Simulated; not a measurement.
# Bi2Te2S quintuple layer monolayer in a perpendicular field

Aim: how the Bi2Te2S quintuple layer monolayer screens a field along its normal, and what the field does to its bands. A positive field points along +c.

Calculated with an electronic-structure code; plane-wave DFT, PBE-D3(BJ), built-in PAW.

## Step 1: Set-up

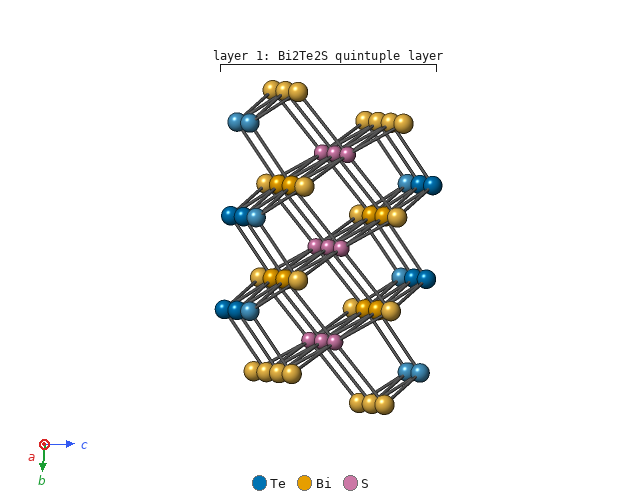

Start, viewed from the side, with the c axis across the page; tellurium blue, bismuth orange, sulfur pink. 2×2×1 cells are drawn. Some periodic images of atoms are drawn too.

The cell holds 5 atoms: 2 Te, 2 Bi and 1 S. Cell: a = 4.250 Å, b = 4.250 Å, c = 45.400 Å, α = 90.0°, β = 90.0°, γ = 120.0°. Vacuum lies along c.

## Step 2: Relaxing the slab

The starting cell is a guess, so the in-plane lattice and the atoms are relaxed first, with the slab cut off from its images along the normal.

Input file input.yaml:

```yaml
crystal:
  lattice:
    - [4.25, 0.0, 0.0]
    - [-2.125, 3.6806079661, 0.0]
    - [0.0, 0.0, 45.4000000022]
  atoms:
    - { symbol: Te, position: [0.3333333333, 0.6666666667, 0.4207048458] }
    - { symbol: Bi, position: [0.6666666667, 0.3333333333, 0.4570484581] }
    - { symbol: S, position: [0.0, 0.0, 0.5] }
    - { symbol: Bi, position: [0.3333333333, 0.6666666667, 0.5429515419] }
    - { symbol: Te, position: [0.6666666667, 0.3333333333, 0.5792951542] }
  periodic: [true, true, false]
kpoints:
  mp_grid: { grid: [12, 12, 1] }
hamiltonian:
  xc: pbe
  dispersion: d3bj
scf:
  occupations: { method: fermi_dirac, width: 0.05 }
  convergence: { dr2_threshold: 1.0e-09 }
relax:
  f_tol: 0.004
  max_steps: 90
  cell: {}
output:
  write_potential: true
  write_density: true
  volumetric_format: npy
```

Run with:

```sh
dft run input.yaml --threads 2 --pin off --max-ram 3072MiB --backend cpu --events-out ev --progress --plain --runs-dir out
```

Numbers of over 12 decimals in the logs are rounded to 6 here.

The log of the run:

```text
Warning: relax.cell: scf.convergence.dr2_threshold = 1e-9 eV is looser than the 1.69010275792e-10 eV advised for a relaxation that steers and ends on the stress (1e-10 eV for each atom of the cell: 5, times the square of relax.cell.stress_2d_tol = 0.05 N/m over 17.2 Å (the atoms' height at the walk's start and 5 Å past either face), 2.907e-2 GPa, over a crystal's default 0.05). What an SCF threshold leaves in a stress goes as its square root, and in the free energy as the threshold itself, and one threshold admits the most on a small cell: [figures from the program's tests cut] Set scf.convergence.dr2_threshold to 1.69010275792e-10 eV or tighter. [rest of the remark cut]
Engine: dft, x86_64-unknown-linux-gnu
Pseudopotentials: kind: paw
Pseudopotential: Te, paw, valence charge 16, recommended cutoff 420 eV (normal), Te.paw
Pseudopotential: Bi, paw, valence charge 15, recommended cutoff 420 eV (normal), Bi.paw
Pseudopotential: S, paw, valence charge 6, recommended cutoff 420 eV (normal), S.paw
Functional definition: PBE
  parameter kappa = 0.804
  parameter beta = 0.066725
  exchange = pbe_x(kappa = kappa, mu = beta*pi^2/3)
  correlation = pbe_c(beta = beta)
Crystal: 5 atoms, lattice volume = 710.173 Å³
Basis set: ecut = 420 eV, 13825 PW (Γ), exchange–correlation on 60×60×640 points (8 copies of the dense FFT grid, shifted against one another)
Bands: 41, of which v1, the nominal top of the filled ones, is band 34 counted from 1 (33 counted from 0)
Symmetry: 12 space group operations
Space group: P-3m1 (ITA 164), of the structure as read, at distance tolerance 8.9e-5 Å
k-points: 19 of 144
Non-local potential: Te, projectors of the file, l = 0: 2, l = 1: 2, l = 2: 2, l = 3: 2
Non-local potential: Bi, projectors of the file, l = 0: 2, l = 1: 2, l = 2: 2, l = 3: 2
Non-local potential: S, projectors of the file, l = 0: 2, l = 1: 2, l = 2: 2
PAW form: soft (Blöchl's): semilocal exchange-correlation on the pseudo side does not see the compensation charge
PAW one-centre angular grid: Te, 590 points (default); XC on 64 Gauss nodes
PAW one-centre angular grid: Bi, 590 points (default); XC on 64 Gauss nodes
PAW one-centre angular grid: S, 110 points (default); XC on 64 Gauss nodes
Initial density: superposition of atomic densities (neutral atoms: chi_scale 0, normalization atom), corrected by the library's trained network
Initial wavefunctions: pseudopotential atomic-orbital guess
Functional: x = pbe(κ = 0.804, μ = 0.219515), c = pbe(β = 0.066725)
SCF iter   1: F=—  HF=-39657.889430 eV  |F-HF|=—  |Δ(HF+E_count)|=         —  Δρ=7.26e-4  dr2=3.40e-2  ethr=1.77e-3  ⟨swp⟩=18.7  Hψ=5354  notcnv=0
preconditioner: auto → Resta (q_TF=auto, 1.845 Å⁻¹)  ε∞=1.8  [insulator: Δε(μ)=0.935 eV  Ē_g=8.277 eV  σ=0.050 eV  W_gap=1.00  n_scr=92 (ndim 8)  ℏωp=7.4 eV  f_vac=0.751  D(μ)=0.00/eV (n_scr^D=0)  ε∞_Penn≈1.8  vacuum switching on, ρ_ref=5.0e-3 e/Å³]
SCF iter   2: F=—  HF=-39657.897277 eV  |F-HF|=—  |Δ(HF+E_count)|=   7.85e-3  Δρ=1.10e-3  dr2=8.50e-2  ethr=5.00e-5  ⟨swp⟩=4.1  Hψ=2091  notcnv=0  defer=21
SCF iter   3: F=—  HF=-39657.888713 eV  |F-HF|=—  |Δ(HF+E_count)|=   8.56e-3  Δρ=3.03e-4  dr2=2.15e-3  ethr=5.00e-5  ⟨swp⟩=2.9  Hψ=1057  notcnv=0  defer=21
SCF iter   4: F=—  HF=-39657.889077 eV  |F-HF|=—  |Δ(HF+E_count)|=   3.64e-4  Δρ=1.40e-4  dr2=1.42e-4  ethr=3.16e-6  ⟨swp⟩=3.7  Hψ=1479  notcnv=0  defer=21
SCF iter   5: F=—  HF=-39657.889436 eV  |F-HF|=—  |Δ(HF+E_count)|=   3.58e-4  Δρ=5.51e-5  dr2=1.97e-5  ethr=2.09e-7  ⟨swp⟩=3.3  Hψ=1460  notcnv=0  defer=21
SCF iter   6: F=—  HF=-39657.889503 eV  |F-HF|=—  |Δ(HF+E_count)|=   6.72e-5  Δρ=1.89e-5  dr2=4.76e-6  ethr=2.90e-8  ⟨swp⟩=3.5  Hψ=1568  notcnv=0  defer=21
SCF iter   7: F=—  HF=-39657.889283 eV  |F-HF|=—  |Δ(HF+E_count)|=   2.19e-4  Δρ=4.35e-6  dr2=1.55e-7  ethr=7.00e-9  ⟨swp⟩=3.1  Hψ=1612  notcnv=0  defer=21
SCF iter   8: F=—  HF=-39657.889284 eV  |F-HF|=—  |Δ(HF+E_count)|=   1.45e-7  Δρ=1.47e-6  dr2=2.00e-8  ethr=2.29e-10  ⟨swp⟩=3.2  Hψ=1671  notcnv=0  defer=21
SCF iter   9: F=—  HF=-39657.889284 eV  |F-HF|=—  |Δ(HF+E_count)|=   3.37e-8  Δρ=4.90e-7  dr2=2.70e-9  ethr=2.94e-11  ⟨swp⟩=3.6  Hψ=1665  notcnv=0  defer=21
SCF iter  10: F=-39657.889284 eV  HF=-39657.889284 eV  |F-HF|=8.15e-10  |Δ(HF+E_count)|=   2.28e-9  Δρ=9.50e-8  dr2=5.66e-11  ethr=1.47e-12  ⟨swp⟩=11.5  Hψ=5723  notcnv=0
SCF 1 converged in 10 iterations: F = -39657.889284 eV  dr2 = 5.66e-11
  greatest PAW one-centre occupation: 0.998 electrons in one spin orbital (limit 2), on the Te atom at site 4 (counted from 0), in its partial waves of l = 2
relax step   1: F+E_penalty+E_count = -39657.88928354 eV  Δ(F+E_penalty+E_count) = +0.000e0 eV  max|allowed force component| = 1.722e0 eV/Å  Δτ_max = 0.0000 Å  P = +0.435 N/m  Ω = 710.173 Å³  fix = [c, alpha, beta]  reactions: c +0.000 N/m  (10 SCF iters, accepted)
Crystal: 5 atoms, lattice volume = 707.611 Å³
Basis set: ecut = 420 eV, 13777 PW (Γ), exchange–correlation on 60×60×640 points (8 copies of the dense FFT grid, shifted against one another)
Initial density: handed on by an earlier stage of this run
Initial wavefunctions: those handed on with the density
iter 1 solved again at ethr=1.74e-3 eV; its pass at ethr=3.10e-3 eV (dr2=1.19e0 eV) is discarded
SCF iter   1: F=—  HF=-39658.250205 eV  |F-HF|=—  |Δ(HF+E_count)|=         —  Δρ=3.83e-3  dr2=1.19e0  ethr=1.74e-3  ⟨swp⟩=1.7  Hψ=4599  notcnv=0
preconditioner: auto → Resta (q_TF=auto, 1.846 Å⁻¹)  ε∞=1.8  [insulator: Δε(μ)=1.143 eV  Ē_g=8.129 eV  σ=0.050 eV  W_gap=1.00  n_scr=92 (ndim 8)  ℏωp=7.4 eV  f_vac=0.749  D(μ)=0.00/eV (n_scr^D=0)  ε∞_Penn≈1.8  vacuum switching on, ρ_ref=4.8e-3 e/Å³]
SCF iter   2: F=—  HF=-39658.575864 eV  |F-HF|=—  |Δ(HF+E_count)|=   3.26e-1  Δρ=8.62e-3  dr2=5.44e0  ethr=1.74e-3  ⟨swp⟩=6.2  Hψ=2034  notcnv=0  defer=5  recentre
SCF iter   3: F=—  HF=-39658.128477 eV  |F-HF|=—  |Δ(HF+E_count)|=   4.47e-1  Δρ=1.86e-3  dr2=1.44e-1  ethr=1.74e-3  ⟨swp⟩=4.1  Hψ=1422  notcnv=0  defer=18
SCF iter   4: F=—  HF=-39658.108871 eV  |F-HF|=—  |Δ(HF+E_count)|=   1.96e-2  Δρ=6.90e-4  dr2=5.05e-3  ethr=2.11e-4  ⟨swp⟩=3.4  Hψ=1282  notcnv=0  defer=18
SCF iter   5: F=—  HF=-39658.108681 eV  |F-HF|=—  |Δ(HF+E_count)|=   1.90e-4  Δρ=2.29e-4  dr2=4.22e-4  ethr=7.43e-6  ⟨swp⟩=3.2  Hψ=1274  notcnv=0  defer=18
SCF iter   6: F=—  HF=-39658.108791 eV  |F-HF|=—  |Δ(HF+E_count)|=   1.09e-4  Δρ=4.98e-5  dr2=2.53e-5  ethr=6.20e-7  ⟨swp⟩=3.2  Hψ=1692  notcnv=0  defer=18
SCF iter   7: F=—  HF=-39658.108829 eV  |F-HF|=—  |Δ(HF+E_count)|=   3.83e-5  Δρ=1.24e-5  dr2=1.34e-6  ethr=3.72e-8  ⟨swp⟩=3.1  Hψ=1659  notcnv=0  defer=18
[...]
SCF iter   4: F=—  HF=-39658.199759 eV  |F-HF|=—  |Δ(HF+E_count)|=   1.73e-3  Δρ=5.11e-4  dr2=1.04e-3  ethr=3.25e-5  ⟨swp⟩=1.8  Hψ=1044  notcnv=0  defer=3
SCF iter   5: F=—  HF=-39658.199849 eV  |F-HF|=—  |Δ(HF+E_count)|=   9.01e-5  Δρ=6.83e-5  dr2=2.75e-5  ethr=1.53e-6  ⟨swp⟩=3.1  Hψ=1373  notcnv=0  defer=4
SCF iter   6: F=—  HF=-39658.199887 eV  |F-HF|=—  |Δ(HF+E_count)|=   3.80e-5  Δρ=1.89e-5  dr2=1.74e-6  ethr=4.04e-8  ⟨swp⟩=3.6  Hψ=1729  notcnv=0  defer=4
SCF iter   7: F=—  HF=-39658.199662 eV  |F-HF|=—  |Δ(HF+E_count)|=   2.25e-4  Δρ=3.86e-6  dr2=1.20e-7  ethr=2.55e-9  ⟨swp⟩=3.3  Hψ=1768  notcnv=0  defer=4
SCF iter   8: F=—  HF=-39658.199662 eV  |F-HF|=—  |Δ(HF+E_count)|=   5.27e-8  Δρ=1.37e-6  dr2=1.27e-8  ethr=1.77e-10  ⟨swp⟩=2.6  Hψ=1529  notcnv=0  defer=4
SCF iter   9: F=—  HF=-39658.199662 eV  |F-HF|=—  |Δ(HF+E_count)|=   1.98e-8  Δρ=4.24e-7  dr2=1.25e-9  ethr=1.86e-11  ⟨swp⟩=3.9  Hψ=1714  notcnv=0  defer=4
SCF iter  10: F=-39658.199662 eV  HF=-39658.199662 eV  |F-HF|=7.28e-12  |Δ(HF+E_count)|=   3.84e-9  Δρ=8.59e-8  dr2=3.93e-11  ethr=1.47e-12  ⟨swp⟩=11.5  Hψ=5651  notcnv=0
SCF 3 converged in 10 iterations: F = -39658.199662 eV  dr2 = 3.93e-11
relax step   3: F+E_penalty+E_count = -39658.19966202 eV  Δ(F+E_penalty+E_count) = -9.106e-2 eV  max|allowed force component| = 6.636e-2 eV/Å  Δτ_max = 0.1790 Å  P = -0.413 N/m  Ω = 713.288 Å³  energy of the carried Pulay correction = -1.122e-4 eV  fix = [c, alpha, beta]  reactions: c -0.000 N/m  (10 SCF iters, accepted)
[...]
relax step   4: F+E_penalty+E_count = -39658.20491068 eV  Δ(F+E_penalty+E_count) = -5.249e-3 eV  max|allowed force component| = 1.655e-2 eV/Å  Δτ_max = 0.0399 Å  P = -0.253 N/m  Ω = 706.733 Å³  energy of the carried Pulay correction = +1.245e-4 eV  fix = [c, alpha, beta]  reactions: c -0.000 N/m  (9 SCF iters, accepted)
[...]
relax step   5: F+E_penalty+E_count = -39658.20569328 eV  Δ(F+E_penalty+E_count) = -7.826e-4 eV  max|allowed force component| = 5.601e-3 eV/Å  Δτ_max = 0.0085 Å  P = -0.051 N/m  Ω = 703.268 Å³  energy of the carried Pulay correction = +2.505e-4 eV  fix = [c, alpha, beta]  reactions: c -0.000 N/m  (7 SCF iters, accepted)
[...]
relax step   6: F+E_penalty+E_count = -39658.20573718 eV  Δ(F+E_penalty+E_count) = -4.390e-5 eV  max|allowed force component| = 4.125e-4 eV/Å  Δτ_max = 0.0009 Å  P = -0.005 N/m  Ω = 702.761 Å³  energy of the carried Pulay correction = +2.690e-4 eV  fix = [c, alpha, beta]  reactions: c -0.000 N/m  (6 SCF iters, accepted)
Initial wavefunctions: pseudopotential atomic-orbital guess (no wavefunctions were taken with the density)
iter 1 solved again at ethr=1.99e-6 eV; its pass at ethr=3.10e-3 eV (dr2=1.36e-3 eV) is discarded
SCF iter   1: F=—  HF=-39658.205690 eV  |F-HF|=—  |Δ(HF+E_count)|=         —  Δρ=5.80e-6  dr2=5.16e-8  ethr=1.99e-6  ⟨swp⟩=5.6  Hψ=8075  notcnv=0
eigensolver tolerance schedule: the retry pair's looser diagonalisation over-reported the residual by 26303.25 of it (diagonalisation noise at an unbounded share of the residual, at the tolerance the schedule requests for it); recorded, not acted on — ethr = c·dr2/N_el stays at c = 1.0e-1
preconditioner: auto → Resta (q_TF=auto, 1.849 Å⁻¹)  ε∞=1.8  [insulator: Δε(μ)=0.989 eV  Ē_g=8.339 eV  σ=0.050 eV  W_gap=1.00  n_scr=80 (ndim 8)  ℏωp=7.4 eV  f_vac=0.756  D(μ)=0.00/eV (n_scr^D=0)  ε∞_Penn≈1.8  vacuum switching on, ρ_ref=5.0e-3 e/Å³]
SCF iter   2: F=—  HF=-39658.205467 eV  |F-HF|=—  |Δ(HF+E_count)|=   2.24e-4  Δρ=2.91e-6  dr2=2.16e-8  ethr=7.58e-11  ⟨swp⟩=6.2  Hψ=3315  notcnv=0
SCF iter   3: F=—  HF=-39658.205467 eV  |F-HF|=—  |Δ(HF+E_count)|=   8.93e-9  Δρ=1.20e-6  dr2=8.09e-9  ethr=3.18e-11  ⟨swp⟩=3.4  Hψ=1444  notcnv=0
SCF iter   4: F=—  HF=-39658.205467 eV  |F-HF|=—  |Δ(HF+E_count)|=   3.74e-9  Δρ=6.37e-7  dr2=2.17e-8  ethr=1.19e-11  ⟨swp⟩=3.3  Hψ=1555  notcnv=0  recentre
SCF iter   5: F=—  HF=-39658.205467 eV  |F-HF|=—  |Δ(HF+E_count)|=   1.71e-9  Δρ=3.37e-7  dr2=1.92e-9  ethr=1.19e-11  ⟨swp⟩=2.3  Hψ=976  notcnv=0
SCF iter   6: F=-39658.205467 eV  HF=-39658.205467 eV  |F-HF|=2.98e-10  |Δ(HF+E_count)|=    0.00e0  Δρ=7.77e-8  dr2=1.83e-11  ethr=1.47e-12  ⟨swp⟩=17.5  Hψ=6138  notcnv=0
SCF 7 converged in 6 iterations: F = -39658.205467 eV  dr2 = 1.83e-11
relax step   7: F+E_penalty+E_count = -39658.20546674 eV  Δ(F+E_penalty+E_count) = +2.704e-4 eV  max|allowed force component| = 4.287e-4 eV/Å  Δτ_max = 0.0000 Å  P = -0.005 N/m  Ω = 702.761 Å³  fix = [c, alpha, beta]  reactions: c -0.000 N/m  stress off target by 4.64e-3 N/m on what of the cell is left free  SCF on the basis re-selected at this cell (its energy is not comparable with the rows above)  (6 SCF iters)
basis re-selected at this cell: Δ(F+E_penalty+E_count) = +2.704e-4 eV, ΔP = +0.000 N/m vs the last step (what re-selecting the basis moved, of the pressure what is left beyond the Pulay correction that the steps carried, after the strain that the cell walked since its last selection, with what the two solves' SCF thresholds leave and, on support functions, any second-order correction that the steps lacked; it is no m [...]
SCF converged after 6 iterations
Free energy (F): -39658.205467 eV
Harris-Foulkes:  -39658.205467 eV  (|F-HF|=2.98e-10)
Internal energy: -39658.205464 eV  (E = F + TS)
E sigma→0 (E₀):  -39658.205465 eV
Entropy (-TS):   -0.000003 eV (-0.001 meV/atom)
Fermi energy:    -4.841375 eV
--- Per-component energies (eV) ---
  E_band       = -1677.167726
  E_kinetic    = 1069.268528
  E_local      = -227741.141474  (includes V_loc(G=0)·N_el)
  E_nonlocal   = 531.484762
  E_hartree    = 113192.158901
  E_xc         = -649.048030
  E_vxc        = -584.683063  (∫ρ·V_xc dr)
  E_paw        = -31250.330402  (= ΣΔE_a)
  E_vpaw       = -1336.413074  (= ΣTr[D̂ρ^β])
  E_aug_tail   = -0.001252  (compensation charges beyond the density's cutoff)
  E_ewald      = 105191.112798
  E_disp       = -1.709296  (pairwise vdW)
  E_smearing   = -0.000003  (= −TS)
  E_closure    = 0.000000  (closes the sum)
  Σ components = -39658.205467   (vs F -39658.205467, Δ=0.00e0)
--- Forces (eV/Å), atoms counted from 1 ---
  atom   1  Te     0.00000000     0.00000000     0.00037077
  atom   2  Bi     0.00000000     0.00000000     0.00042871
  atom   3  S     -0.00000000    -0.00000000     0.00000000
  atom   4  Bi    -0.00000000    -0.00000000    -0.00042871
  atom   5  Te    -0.00000000    -0.00000000    -0.00037077
  max |Σ_I F_I| component: 5.78e-19 eV/Å
--- 2D stress c σ (N/m, compression-positive) ---
       -0.004641      -0.000000      -0.000000
       -0.000000      -0.004641      -0.000000
       -0.000000      -0.000000      -0.000000
  P = ½ c Tr σ = -0.0046 N/m
--- Band table (eV; the first three rows and the last of 19) ---
  k-point 0: bands = [... 30 lower, -5.9277, -5.8078, -5.6521, -5.6521, -4.4077, -3.5540, -3.5540, -2.7891, ... 3 higher]
  k-point 1: bands = [... 30 lower, -6.1008, -6.0118, -5.7034, -5.3966, -4.0008, -3.5248, -3.4309, -2.6506, ... 3 higher]
  k-point 2: bands = [... 30 lower, -6.2646, -5.8349, -5.7949, -5.6637, -3.7915, -3.1542, -2.9638, -2.4978, ... 3 higher]
  k-point 18: bands = [... 30 lower, -7.5550, -6.7906, -5.8972, -5.8972, -3.4076, -2.2459, -2.2459, -1.6816, ... 3 higher]
  the weakly bound empty levels are not read free of the cell's end (no_gap_told)
--- Relaxed structure (6 steps of the walk, 6 accepted, 1 SCFs on fresh bases) ---
  F+E_penalty+E_count = -39658.20546674 eV   max|allowed force component| = 4.287e-4 eV/Å   (the final SCF, on the basis selected at the relaxed cell)
  cell:  # Å, volume = 702.7608 Å³
    - [4.227762, 0.0, 0]
    - [-2.113881, 3.661349, 0]
    - [0, 0, 45.4000000022]
  atoms:
    - { symbol: Te, position: [0.333333, 0.666667, 0.422214] }
    - { symbol: Bi, position: [0.666667, 0.333333, 0.461823] }
    - { symbol: S, position: [0, 0, 0.5] }
    - { symbol: Bi, position: [0.333333, 0.666667, 0.538177] }
    - { symbol: Te, position: [0.666667, 0.333333, 0.577786] }
```

Run time: 94 s. Hardware: 2 threads of Intel Xeon Platinum 8375C at 2.90GHz (Ice Lake), shared host; peak memory 1.2 GiB; 3.1 min of CPU time.

Relaxation path:

| step | energy less that of the first step (eV) | largest force component (eV/Å) | volume (Å³) |
| --- | --- | --- | --- |
| 1 | 0.0000 | 1.7222 | 710.17 |
| 2 | -0.2193 | 0.7676 | 707.61 |
| 3 | -0.3104 | 0.0664 | 713.29 |
| 4 | -0.3156 | 0.0165 | 706.73 |
| 5 | -0.3164 | 0.0056 | 703.27 |
| 6 | -0.3165 | 0.0004 | 702.76 |
| 7* | -0.3162 | 0.0004 | 702.76 |

Relaxation steps marked * repeat the geometry before them on a plane-wave basis chosen anew for their cell, so energy and pressure can jump there.

Forces are held to the 12 operations that the run works with; a distortion that breaks them can't arise in this run.

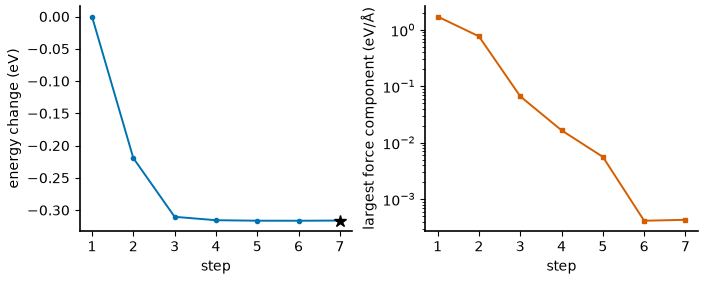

Energy and largest force along the relaxation. Stars mark steps on a basis chosen anew.

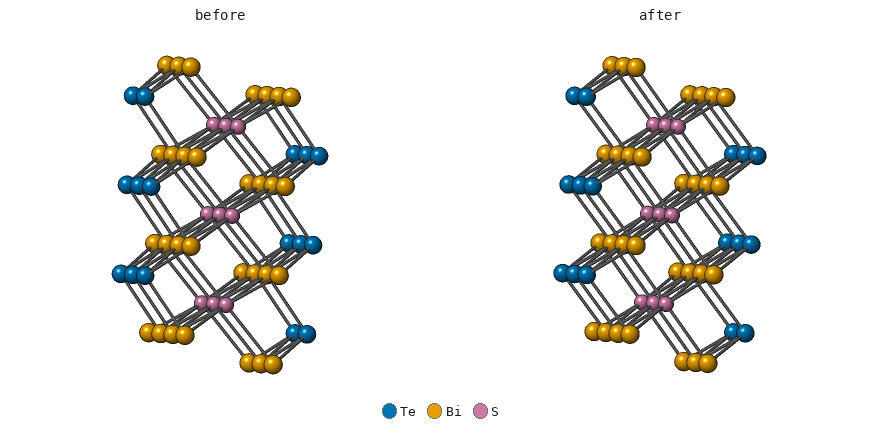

Before and after, at one scale.

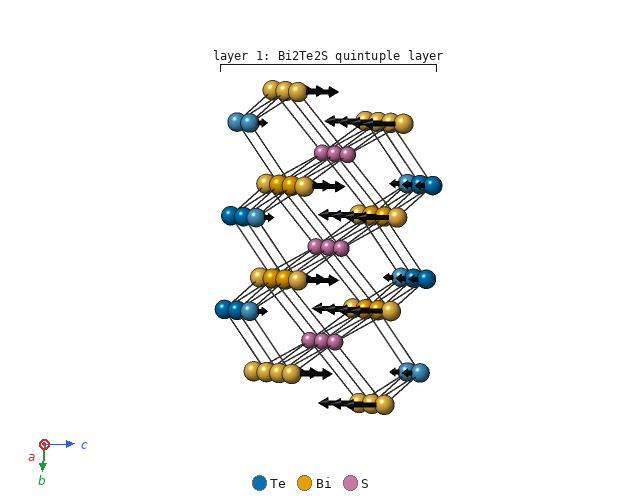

Displacements in the relaxation, exaggerated, measured against the changing cell; the longest in the cell stands for 0.22 Å. 2×2×1 cells are drawn. Some periodic images of atoms are drawn too.

| cell as run | before | after | change |
| --- | --- | --- | --- |
| a (Å) | 4.250 | 4.228 | -0.5 % |
| b (Å) | 4.250 | 4.228 | -0.5 % |

The atoms that moved most (Å, along periodic axes as changes of fractional coordinates times the final cell, across vacuum about the mean position):

| atom | dx | dy | dz | length |
| --- | --- | --- | --- | --- |
| Bi4 | 0.000 | 0.000 | -0.217 | 0.217 |
| Bi2 | 0.000 | 0.000 | 0.217 | 0.217 |
| Te5 | 0.000 | 0.000 | -0.069 | 0.069 |
| Te1 | 0.000 | 0.000 | 0.069 | 0.069 |

Final coordinates:

```xyz
5
Lattice="4.2278 0.0000 0.0000 -2.1139 3.6613 0.0000 0.0000 0.0000 45.4000" Properties=species:S:1:pos:R:3
Te    0.0000    2.4409   19.1685
Bi    2.1139    1.2204   20.9668
S     0.0000    0.0000   22.7000
Bi    0.0000    2.4409   24.4332
Te    2.1139    1.2204   26.2315
```

The lattice constant a goes from 4.250 to 4.228 Å.

(Continued in part 2 of 2.)

[Logs are printed without paths, hosts, clocks, repeated set-up lines and the standing remarks that a program may print on its own settings, such as how far it seeks lower states.]

[Hosts, paths, dates, database ids (printed as entryN), source tags and the programs' standing remarks are cut or masked in the printed files.]

[Maps of the electrostatic potential energy from the program leave out the sawtooth potential of an applied field or a dipole correction, so their vacuum need not be flat; planar profiles and work functions include it.]
